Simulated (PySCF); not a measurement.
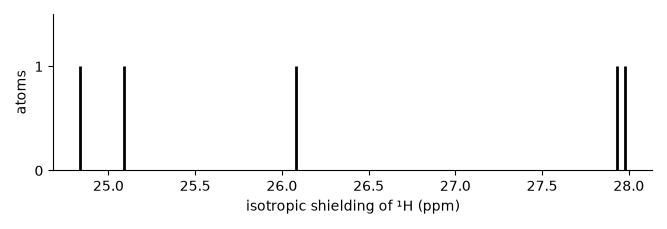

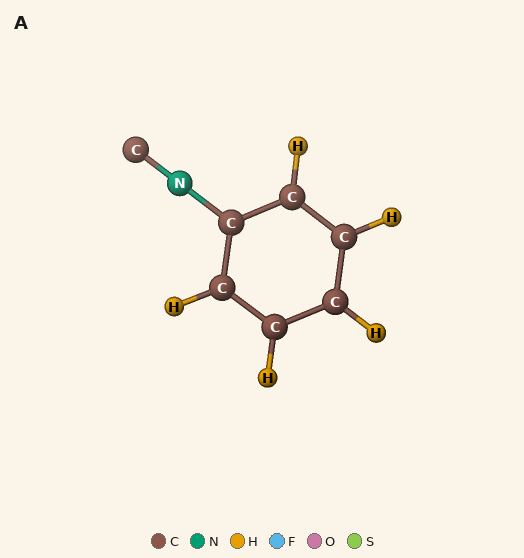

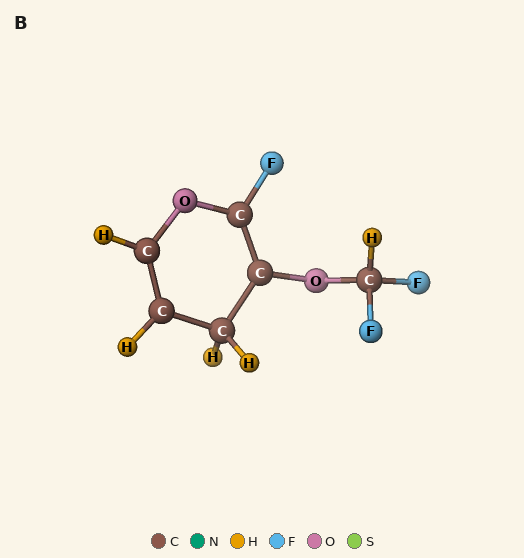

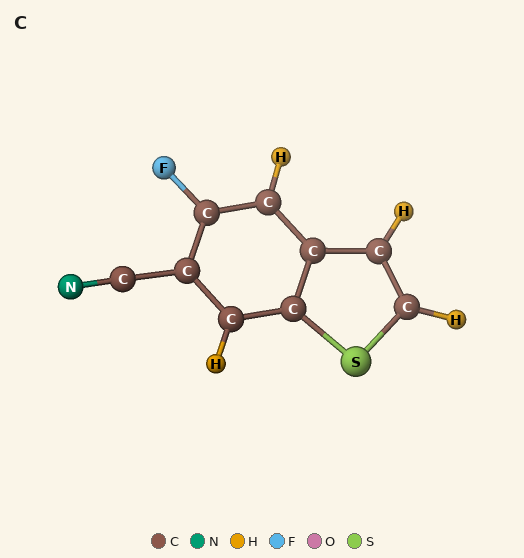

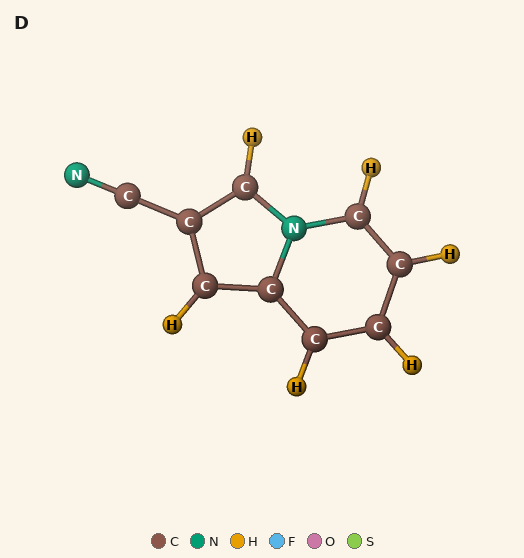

The sticks are computed shieldings of one of the molecules, for one fixed geometry (PBE0-D3(BJ)/def2-SVP) without averaging over rotations. Low shielding means a high chemical shift. Method: GIAO PBE0/pcSseg-1 NMR shielding, non-relativistic, IEF-PCM dimethylsulfoxide (PySCF 2.14.0).

Which molecule gives this pattern?

Answer. B, `FC1=C(OC(F)F)CC=CO1`. Its 5 H atoms give lines at 24.84, 25.09, 26.08, 27.93, 27.98 ppm.

Run times: 4 timed runs behind this (PBE0/pcSseg-1 NMR shielding; inputs of 13 to 17 atoms) took 41 s to 2.1 min of wall time each, on one thread (processor not recorded).
